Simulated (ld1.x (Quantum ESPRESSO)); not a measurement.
# A TM potential for fluorine, from input to tests

Task: generate the file, and judge it by its errors in other configurations, its logarithmic derivatives, its ghosts and its cutoff.

Program: ld1.x (Quantum ESPRESSO) 7.5. Reference atom: LDA (PW92), scalar-relativistic, spherical and spin-unpolarised. All values are calculated.

## Step 1: Settings

Typed settings, in words:

| Item | Value |
| --- | --- |
| element | fluorine (F, Z = 9) |
| type | norm-conserving Troullier–Martins (Kleinman–Bylander form) |
| frozen core | [He] |
| valence charge | 7 |
| reference configuration | 2s1.75 2p5.25 |
| partial waves | 2s (bound): rc 0.70 bohr; 3d channel at 0.05 Ry: rc 1.45 bohr; 2p (bound): rc 1.45 bohr |
| local potential | the p channel |
| core correction | a·sin(br)/r model core inside 0.55 bohr |

The nodes and maxima of the atom's own shells, from an earlier all-electron run, set the scale for the radii.

All-electron outer shells of the reference configuration (LDA (PW92), scalar-relativistic, ld1.x):

```tsv
shell	level (eV)	outermost node (bohr)	outermost maximum (bohr)
1s	-659.08	–	0.12
2s	-29.77	0.24	0.77
2p	-11.40	–	0.71
```

## Step 2: Generation

The input, F.in:

```
 &input
   title='F', zed=9., rel=1, dft='PW', iswitch=3,
   config='[He] 2s1.75 2p5.25 3d-2',
   nld=3, rlderiv=1.60, eminld=-4.0, emaxld=5.0, deld=0.02
 /
 &inputp
   pseudotype=2, tm=.true., lloc=1,
   nlcc=.true., rcore=0.55,
   file_pseudopw='F.UPF', file_wfcaegen='ae.wfc', file_wfcncgen='nc.wfc', file_beta='beta', file_chi='chi'
 /
3
2S  1  0   1.75   0.00  0.70  0.70  0.0
3D  3  2  -2.00   0.05  1.45  1.45  0.0
2P  2  1   5.25   0.00  1.45  1.45  0.0
 &test
   configts(1)='2s1.75 2p5.25'
 /
```

Launch:

```bash
$ ld1.x < F.in > F.out
```

The output, F.out (without the banner and most projector matrices):

```text
     Program LD1 v.7.5
     --------------------------- All-electron run ----------------------------

     F
     scalar relativistic calculation

     atomic number is  9.00
     dft =PW   lsd =0 sic =0 latt =0  beta=0.20 tr2=1.0E-14
     Exchange-correlation= PW
                           (   1   4   0   0   0   0   0)
     mesh =1105 r(mesh) =  99.76081 a.u. xmin = -7.00 dx = 0.01250
     1 Ry =  13.60569312 eV, c = 137.03599908

     n l     nl                  e(Ry)          e(Ha)          e(eV)
     1 0     1S 1( 2.00)       -48.4414       -24.2207      -659.0783
     2 0     2S 1( 1.75)        -2.1882        -1.0941       -29.7717
     2 1     2P 1( 5.25)        -0.8378        -0.4189       -11.3990

     final scf error:  8.9E-15 reached in  44 iterations

     Etot =    -198.040177 Ry,     -99.020088 Ha,   -2694.473870 eV

     Ekin =     197.533995 Ry,      98.766997 Ha,    2687.586911 eV
     Encl =    -475.404388 Ry,    -237.702194 Ha,   -6468.206207 eV
     Eh   =      99.057195 Ry,      49.528597 Ha,    1347.741795 eV
     Exc  =     -19.226979 Ry,      -9.613489 Ha,    -261.596370 eV

     normalization and overlap integrals

     s(1S/1S) =  1.000000  <r> =   0.1772  <r2> =    0.0424  r(max) =   0.1154
     s(2S/2S) =  1.000000  <r> =   1.0096  <r2> =    1.2444  r(max) =   0.7713
     s(2P/2P) =  1.000000  <r> =   1.1034  <r2> =    1.6311  r(max) =   0.7066

     ------------------------ End of All-electron run ------------------------

     --------------------- Generating NC pseudopotential ---------------------

      Generating local pot.: lloc=1, matching radius rcloc =   1.4500

      Computing core charge for nlcc:

       r > 0.55 : true rho core
       r < 0.55 : rho core = a sin(br)/r    a=   0.78  b=   5.06

      Integrated core pseudo-charge :   0.10

      Wfc   2S  rcut= 0.707  Using Troullier-Martins method

      Wfc   3D  rcut= 1.459  Using Troullier-Martins method

     ------------------- End of pseudopotential generation -------------------

     [... the all-electron block is printed once more ...]


     Computing logarithmic derivative in   1.60247
     Computing logarithmic derivative in   1.60247
     Computing the partial wave expansion
     R is outside the sphere for l=    0 j= 0.00
       no projector for channel:   1
     R is outside the sphere for l=    2 j= 0.00

     ---------------------- Testing the pseudopotential ----------------------

     F
     scalar relativistic calculation

     atomic number is  9.00   valence charge is  7.00
     dft =PW   lsd =0 sic =0 latt =0  beta=0.20 tr2=1.0E-14
     mesh =1105 r(mesh) =  99.76081 xmin = -7.00 dx = 0.01250

     n l     nl             e AE (Ry)        e PS (Ry)    De AE-PS (Ry)
     1 0     2S   1( 1.75)       -2.18818       -2.18825        0.00006
     2 1     2P   1( 5.25)       -0.83781       -0.83781        0.00000

     eps = 1.9E-15  iter = 12

     Etot =    -198.040177 Ry,     -99.020088 Ha,   -2694.473870 eV
     Etotps =   -47.209985 Ry,     -23.604992 Ha,    -642.324568 eV

     Ekin =      33.082498 Ry,      16.541249 Ha,     450.110311 eV
     Encl =    -117.290950 Ry,     -58.645475 Ha,   -1595.824666 eV
     Ehrt =      41.510863 Ry,      20.755431 Ha,     564.784061 eV
     Ecxc =      -8.849952 Ry,      -4.424976 Ha,    -120.409732 eV
     (Ecc =      -0.087057 Ry,      -0.043529 Ha,      -1.184477 eV)
     Epseu=       4.337556 Ry,       2.168778 Ha,      59.015457 eV

     ---------------------- End of pseudopotential test ----------------------
```

Wall time 3 s (1 thread, shared host). This counts the later configuration tests of the new file too.

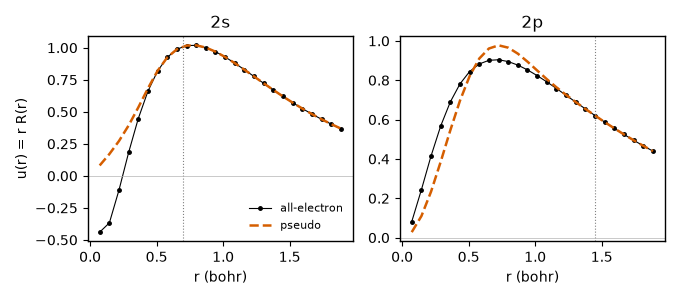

Bound waves of the atom and their pseudo partners (2s, 2p), with the matching radii dotted. The curves join 26 sampled radii.

## Step 3: Testing the new file in other configurations

The input, F.test.in:

```
 &input
   title='F', zed=9., rel=1, dft='PW', iswitch=2,
   config='[He] 2s1.75 2p5.25 3d-2'
 /
 &test
   file_pseudo='F.UPF', nconf=10,
   configts(1)='2s1.75 2p5.25',
   configts(2)='2s2 2p5',
   configts(3)='2s2 2p4',
   configts(4)='2s2 2p3',
   configts(5)='2s2 2p2',
   configts(6)='2s2 2p1',
   configts(7)='2s1 2p5',
   configts(8)='2s2 2p5.3',
   configts(9)='2s1.75 2p5.25', lsdts(9)=1,
   configts(10)='2s2 2p5', lsdts(10)=1
 /
```

Launch:

```bash
$ ld1.x < F.test.in > F.test.out
```

F.test.out, the pseudopotential blocks:

```text
     ---------------------- Testing the pseudopotential ----------------------

     F
     scalar relativistic calculation

     atomic number is  9.00   valence charge is  7.00
     dft =PW   lsd =0 sic =0 latt =0  beta=0.20 tr2=1.0E-14
     mesh =1105 r(mesh) =  99.76081 xmin = -7.00 dx = 0.01250

     n l     nl             e AE (Ry)        e PS (Ry)    De AE-PS (Ry)
     1 0     2S   1( 1.75)       -2.18818       -2.18825        0.00006
     2 1     2P   1( 5.25)       -0.83781       -0.83781        0.00000

     eps = 1.9E-15  iter = 12

     Etot =    -198.040177 Ry,     -99.020088 Ha,   -2694.473870 eV
     Etotps =   -47.209985 Ry,     -23.604992 Ha,    -642.324568 eV

     Ekin =      33.082498 Ry,      16.541249 Ha,     450.110311 eV
     Encl =    -117.290950 Ry,     -58.645475 Ha,   -1595.824666 eV
     Ehrt =      41.510863 Ry,      20.755431 Ha,     564.784061 eV
     Ecxc =      -8.849952 Ry,      -4.424976 Ha,    -120.409732 eV
     (Ecc =      -0.087057 Ry,      -0.043529 Ha,      -1.184477 eV)
     Epseu=       4.337556 Ry,       2.168778 Ha,      59.015457 eV

     ---------------------- End of pseudopotential test ----------------------

     ---------------------- Testing the pseudopotential ----------------------

     F
     scalar relativistic calculation

     atomic number is  9.00   valence charge is  7.00
     dft =PW   lsd =0 sic =0 latt =0  beta=0.20 tr2=1.0E-14
     mesh =1105 r(mesh) =  99.76081 xmin = -7.00 dx = 0.01250

     n l     nl             e AE (Ry)        e PS (Ry)    De AE-PS (Ry)
     1 0     2S   1( 2.00)       -2.17916       -2.17897       -0.00019
     2 1     2P   1( 5.00)       -0.83019       -0.82900       -0.00119

     eps = 9.0E-16  iter = 12

     Etot =    -198.377594 Ry,     -99.188797 Ha,   -2699.064669 eV
     Etotps =   -47.547536 Ry,     -23.773768 Ha,    -646.917183 eV
     dEtot_ae =      -0.337417 Ry
     dEtot_ps =      -0.337551 Ry,   Delta E=       0.000133 Ry

     Ekin =      32.144148 Ry,      16.072074 Ha,     437.343417 eV
     Encl =    -117.358324 Ry,     -58.679162 Ha,   -1596.741336 eV
     Ehrt =      41.577224 Ry,      20.788612 Ha,     565.686945 eV
     Ecxc =      -8.862029 Ry,      -4.431014 Ha,    -120.574041 eV
     (Ecc =      -0.087057 Ry,      -0.043529 Ha,      -1.184477 eV)
     Epseu=       4.951444 Ry,       2.475722 Ha,      67.367832 eV

     ---------------------- End of pseudopotential test ----------------------

     ---------------------- Testing the pseudopotential ----------------------

     F
     scalar relativistic calculation

     atomic number is  9.00   valence charge is  7.00
     dft =PW   lsd =0 sic =0 latt =0  beta=0.20 tr2=1.0E-14
     mesh =1105 r(mesh) =  99.76081 xmin = -7.00 dx = 0.01250

     n l     nl             e AE (Ry)        e PS (Ry)    De AE-PS (Ry)
     1 0     2S   1( 2.00)       -3.46006       -3.46723        0.00717  !
     2 1     2P   1( 4.00)       -2.09172       -2.08910       -0.00262

     eps = 4.0E-17  iter = 12

     Etot =    -196.940115 Ry,     -98.470057 Ha,   -2679.506764 eV
     Etotps =   -46.111130 Ry,     -23.055565 Ha,    -627.373889 eV
     dEtot_ae =       1.100062 Ry
     dEtot_ps =       1.098855 Ry,   Delta E=       0.001207 Ry

     Ekin =      29.880422 Ry,      14.940211 Ha,     406.543849 eV
     Encl =    -106.558070 Ry,     -53.279035 Ha,   -1449.796396 eV
     Ehrt =      33.029836 Ry,      16.514918 Ha,     449.393814 eV
     Ecxc =      -7.817693 Ry,      -3.908846 Ha,    -106.365127 eV
     (Ecc =      -0.087057 Ry,      -0.043529 Ha,      -1.184477 eV)
     Epseu=       5.354374 Ry,       2.677187 Ha,      72.849971 eV

     ---------------------- End of pseudopotential test ----------------------

     ---------------------- Testing the pseudopotential ----------------------

     F
     scalar relativistic calculation

     atomic number is  9.00   valence charge is  7.00
     dft =PW   lsd =0 sic =0 latt =0  beta=0.20 tr2=1.0E-14
     mesh =1105 r(mesh) =  99.76081 xmin = -7.00 dx = 0.01250

     n l     nl             e AE (Ry)        e PS (Ry)    De AE-PS (Ry)
     1 0     2S   1( 2.00)       -4.96952       -4.97723        0.00771  !
     2 1     2P   1( 3.00)       -3.61028       -3.58801       -0.02227  !

     eps = 2.8E-17  iter =  9

     Etot =    -194.109079 Ry,     -97.054540 Ha,   -2640.988564 eV
     Etotps =   -43.290077 Ry,     -21.645038 Ha,    -588.991498 eV
     dEtot_ae =       3.931098 Ry
     dEtot_ps =       3.919908 Ry,   Delta E=       0.011189 Ry

     Ekin =      26.118139 Ry,      13.059070 Ha,     355.355388 eV
     Encl =     -93.120542 Ry,     -46.560271 Ha,   -1266.969518 eV
     Ehrt =      24.392541 Ry,      12.196270 Ha,     331.877423 eV
     Ecxc =      -6.560899 Ry,      -3.280449 Ha,     -89.265572 eV
     (Ecc =      -0.087057 Ry,      -0.043529 Ha,      -1.184477 eV)
     Epseu=       5.880684 Ry,       2.940342 Ha,      80.010782 eV

     ---------------------- End of pseudopotential test ----------------------

     ---------------------- Testing the pseudopotential ----------------------

     F
     scalar relativistic calculation

     atomic number is  9.00   valence charge is  7.00
     dft =PW   lsd =0 sic =0 latt =0  beta=0.20 tr2=1.0E-14
     mesh =1105 r(mesh) =  99.76081 xmin = -7.00 dx = 0.01250

     n l     nl             e AE (Ry)        e PS (Ry)    De AE-PS (Ry)
     1 0     2S   1( 2.00)       -6.67111       -6.65875       -0.01236  !
     2 1     2P   1( 2.00)       -5.35437       -5.27429       -0.08008  !

     eps = 7.0E-15  iter =  8

     Etot =    -189.644761 Ry,     -94.822381 Ha,   -2580.248426 eV
     Etotps =   -38.872749 Ry,     -19.436374 Ha,    -528.890687 eV
     dEtot_ae =       8.395415 Ry
     dEtot_ps =       8.337236 Ry,   Delta E=       0.058179 Ry

     Ekin =      20.882345 Ry,      10.441172 Ha,     284.118777 eV
     Encl =     -77.476569 Ry,     -38.738284 Ha,   -1054.122420 eV
     Ehrt =      16.400559 Ry,       8.200280 Ha,     223.140975 eV
     Ecxc =      -5.174702 Ry,      -2.587351 Ha,     -70.405401 eV
     (Ecc =      -0.087057 Ry,      -0.043529 Ha,      -1.184477 eV)
     Epseu=       6.495618 Ry,       3.247809 Ha,      88.377382 eV

     ---------------------- End of pseudopotential test ----------------------

     ---------------------- Testing the pseudopotential ----------------------

     F
     scalar relativistic calculation

     atomic number is  9.00   valence charge is  7.00
     dft =PW   lsd =0 sic =0 latt =0  beta=0.20 tr2=1.0E-14
     mesh =1105 r(mesh) =  99.76081 xmin = -7.00 dx = 0.01250

     n l     nl             e AE (Ry)        e PS (Ry)    De AE-PS (Ry)
     1 0     2S   1( 2.00)       -8.54051       -8.47398       -0.06654  !
     2 1     2P   1( 1.00)       -7.30165       -7.10635       -0.19530  !

     eps = 3.4E-16  iter =  7

     Etot =    -183.332949 Ry,     -91.666474 Ha,   -2494.371840 eV
     Etotps =   -32.692900 Ry,     -16.346450 Ha,    -444.809559 eV
     dEtot_ae =      14.707228 Ry
     dEtot_ps =      14.517085 Ry,   Delta E=       0.190143 Ry

     Ekin =      14.235681 Ry,       7.117840 Ha,     193.686303 eV
     Encl =     -59.964007 Ry,     -29.982003 Ha,    -815.851872 eV
     Ehrt =       9.591680 Ry,       4.795840 Ha,     130.501458 eV
     Ecxc =      -3.733276 Ry,      -1.866638 Ha,     -50.793803 eV
     (Ecc =      -0.087057 Ry,      -0.043529 Ha,      -1.184477 eV)
     Epseu=       7.177022 Ry,       3.588511 Ha,      97.648355 eV

     ---------------------- End of pseudopotential test ----------------------

     ---------------------- Testing the pseudopotential ----------------------

     F
     scalar relativistic calculation

     atomic number is  9.00   valence charge is  7.00
     dft =PW   lsd =0 sic =0 latt =0  beta=0.20 tr2=1.0E-14
     mesh =1105 r(mesh) =  99.76081 xmin = -7.00 dx = 0.01250

     n l     nl             e AE (Ry)        e PS (Ry)    De AE-PS (Ry)
     1 0     2S   1( 1.00)       -3.47299       -3.48677        0.01378  !
     2 1     2P   1( 5.00)       -2.09887       -2.10851        0.00963  !

     eps = 2.2E-16  iter = 12

     Etot =    -195.568878 Ry,     -97.784439 Ha,   -2660.850136 eV
     Etotps =   -44.732933 Ry,     -22.366467 Ha,    -608.622560 eV
     dEtot_ae =       2.471299 Ry
     dEtot_ps =       2.477052 Ry,   Delta E=      -0.005753 Ry

     Ekin =      33.994419 Ry,      16.997209 Ha,     462.517629 eV
     Encl =    -106.518996 Ry,     -53.259498 Ha,   -1449.264772 eV
     Ehrt =      32.905516 Ry,      16.452758 Ha,     447.702358 eV
     Ecxc =      -7.793360 Ry,      -3.896680 Ha,    -106.034066 eV
     (Ecc =      -0.087057 Ry,      -0.043529 Ha,      -1.184477 eV)
     Epseu=       2.679488 Ry,       1.339744 Ha,      36.456291 eV

     ---------------------- End of pseudopotential test ----------------------

     ---------------------- Testing the pseudopotential ----------------------

     F
     scalar relativistic calculation

     atomic number is  9.00   valence charge is  7.00
     dft =PW   lsd =0 sic =0 latt =0  beta=0.20 tr2=1.0E-14
     mesh =1105 r(mesh) =  99.76081 xmin = -7.00 dx = 0.01250

     n l     nl             e AE (Ry)        e PS (Ry)    De AE-PS (Ry)
     1 0     2S   1( 2.00)       -1.84976       -1.84789       -0.00188
     2 1     2P   1( 5.30)       -0.51071       -0.50905       -0.00166

     eps = 6.5E-15  iter = 12

     Etot =    -198.577940 Ry,     -99.288970 Ha,   -2701.790515 eV
     Etotps =   -47.747471 Ry,     -23.873735 Ha,    -649.637437 eV
     dEtot_ae =      -0.537764 Ry
     dEtot_ps =      -0.537486 Ry,   Delta E=      -0.000278 Ry

     Ekin =      32.533980 Ry,      16.266990 Ha,     442.647342 eV
     Encl =    -119.991845 Ry,     -59.995923 Ha,   -1632.572225 eV
     Ehrt =      43.965341 Ry,      21.982671 Ha,     598.178938 eV
     Ecxc =      -9.117792 Ry,      -4.558896 Ha,    -124.053881 eV
     (Ecc =      -0.087057 Ry,      -0.043529 Ha,      -1.184477 eV)
     Epseu=       4.862846 Ry,       2.431423 Ha,      66.162389 eV

     ---------------------- End of pseudopotential test ----------------------

     ---------------------- Testing the pseudopotential ----------------------

     F
     scalar relativistic calculation

     atomic number is  9.00   valence charge is  7.00
     dft =PW   lsd =1 sic =0 latt =0  beta=0.20 tr2=1.0E-14
     mesh =1105 r(mesh) =  99.76081 xmin = -7.00 dx = 0.01250

     n l     nl             e AE (Ry)        e PS (Ry)    De AE-PS (Ry)
     1 0     2S   1( 1.00)       -2.24600       -2.24890        0.00290
     2 1     2P   1( 3.00)       -0.89252       -0.89469        0.00216
     1 0     2S   2( 0.75)       -2.12118       -2.11807       -0.00312
     2 1     2P   2( 2.25)       -0.77494       -0.77259       -0.00235

     eps = 1.0E-15  iter = 17

     Etot =    -198.069989 Ry,     -99.034995 Ha,   -2694.879493 eV
     Etotps =   -47.241018 Ry,     -23.620509 Ha,    -642.746799 eV
     dEtot_ae =      -0.029813 Ry
     dEtot_ps =      -0.031033 Ry,   Delta E=       0.001221 Ry

     Ekin =      33.106603 Ry,      16.553301 Ha,     450.438278 eV
     Encl =    -117.325090 Ry,     -58.662545 Ha,   -1596.289166 eV
     Ehrt =      41.523891 Ry,      20.761945 Ha,     564.961312 eV
     Ecxc =      -8.886290 Ry,      -4.443145 Ha,    -120.904139 eV
     (Ecc =      -0.087057 Ry,      -0.043529 Ha,      -1.184477 eV)
     Epseu=       4.339868 Ry,       2.169934 Ha,      59.046917 eV

     ---------------------- End of pseudopotential test ----------------------

     ---------------------- Testing the pseudopotential ----------------------

     F
     scalar relativistic calculation

     atomic number is  9.00   valence charge is  7.00
     dft =PW   lsd =1 sic =0 latt =0  beta=0.20 tr2=1.0E-14
     mesh =1105 r(mesh) =  99.76081 xmin = -7.00 dx = 0.01250

     n l     nl             e AE (Ry)        e PS (Ry)    De AE-PS (Ry)
     1 0     2S   1( 1.00)       -2.23352       -2.23699        0.00347
     2 1     2P   1( 3.00)       -0.88314       -0.88357        0.00043
     1 0     2S   2( 1.00)       -2.11374       -2.10949       -0.00426
     2 1     2P   2( 2.00)       -0.76702       -0.76416       -0.00286

     eps = 6.8E-15  iter = 16

     Etot =    -198.406610 Ry,     -99.203305 Ha,   -2699.459451 eV
     Etotps =   -47.577369 Ry,     -23.788684 Ha,    -647.323077 eV
     dEtot_ae =      -0.366433 Ry
     dEtot_ps =      -0.367384 Ry,   Delta E=       0.000950 Ry

     Ekin =      32.183780 Ry,      16.091890 Ha,     437.882629 eV
     Encl =    -117.405616 Ry,     -58.702808 Ha,   -1597.384780 eV
     Ehrt =      41.598282 Ry,      20.799141 Ha,     565.973456 eV
     Ecxc =      -8.898368 Ry,      -4.449184 Ha,    -121.068463 eV
     (Ecc =      -0.087057 Ry,      -0.043529 Ha,      -1.184477 eV)
     Epseu=       4.944554 Ry,       2.472277 Ha,      67.274081 eV

     ---------------------- End of pseudopotential test ----------------------
```

Excitation and ionisation energies from 2s1.75 2p5.25, with the error of the potential. Spin-polarised rows fill open shells by Hund's rule and count from the unpolarised reference. The frozen-core shift comes from a second all-electron run, not shown, with the core orbitals held at their reference shape; it is that run's ΔE less the relaxed one.

```csv
valence configuration,charge,ΔE all-electron (eV),error AE − PS (meV),frozen-core shift (meV)
2s2 2p5,0,-4.591,+1.8,0.0
2s2 2p4,+1,14.967,+16,+0.1
2s2 2p3,+2,53.485,+152,+0.8
2s2 2p2,+3,114.225,+792,+4.4
2s2 2p1,+4,200.102,+2587,+16
2s1 2p5,+1,33.624,-78,+0.4
2s2 2p5.3,-0.3,-7.317,-3.8,0.0
2s1.75 2p5.25 (spin-polarised),0,-0.406,+17,+0.2
2s2 2p5 (spin-polarised),0,-4.986,+13,+0.4
```

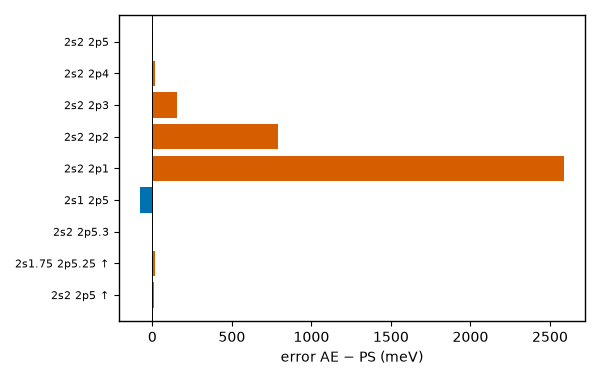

Error of the potential in each test configuration; ↑ marks spin-polarised tests.

## Step 4: Scattering by logarithmic derivatives

Taken from the files of the generation run. The phase is arctan(r·u′/u) with u = r·R, unwrapped, with energies in Ry. A pole is an energy at which the radial function vanishes at the test radius. The pseudo phase is shifted by a multiple of π to meet the all-electron one at the reference energy. Levels narrower than the energy grid can be missing from the poles. The last column is the largest difference on the grid between −1 and +1 Ry.

```tsv
channel	radius (bohr)	reference (Ry)	poles AE	poles PS	window around the reference with phases within 0.05 rad (Ry)	largest difference near zero (rad)
s	1.60	-2.19	-1.18	-1.16	below 2.8	0.015
p	1.60	-0.84	0.17	0.21	below 2.4	0.016
d	1.60	0.05	none	none	the whole range	0.000
```

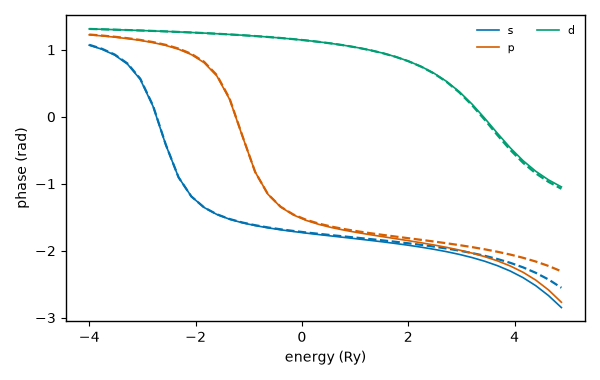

Phases by channel: all-electron solid, pseudo dashed.

## Step 5: Cutoff and ghost test in a Bessel basis

This step uses the generator's waves and projectors in a separate script. Basis: spherical Bessel functions vanishing at 20 bohr, q² up to the cutoff; potential fixed at the reference.

All-electron valence levels (Ry): 2s -2.1882, 2p -0.8378. The lowest levels of each channel (Ry) by cutoff; the last column sums, over occupied levels, occupation times the distance from the level at 400 Ry. A positive value at high cutoff is not a bound level.

```
cutoff (Ry)     s #1    d #1     p #1    f #1  Σ f·Δε (mRy)
          8  -1.9218  0.0520  -0.0083  0.0946        4820.8
         18  -2.0146  0.0520  -0.2141  0.0946        3577.9
         35  -2.0550  0.0520  -0.6855  0.0946        1032.2
         55  -2.1344  0.0520  -0.8246  0.0946         163.4
         80  -2.1741  0.0520  -0.8374  0.0946          26.5
        110  -2.1837  0.0520  -0.8376  0.0946           8.6
        120  -2.1839  0.0520  -0.8377  0.0946           7.9
        200  -2.1866  0.0520  -0.8378  0.0946           2.7
        260  -2.1879  0.0520  -0.8378  0.0946           0.3
        350  -2.1881  0.0520  -0.8378  0.0946           0.1
        400  -2.1881  0.0520  -0.8378  0.0946           0.0
```

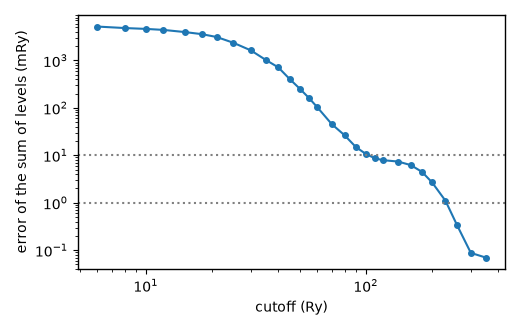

Occupation-weighted error of the valence levels against the cutoff; the dotted lines mark 10 and 1 mRy.

The sum stays within 10 mRy from 110 Ry and within 1 mRy from 260 Ry. The sum leaves out empty levels, which can need more. Ghost test: no level below the all-electron spectrum of its channel (s, d, p, f tested).

[end of part 1 of 2]
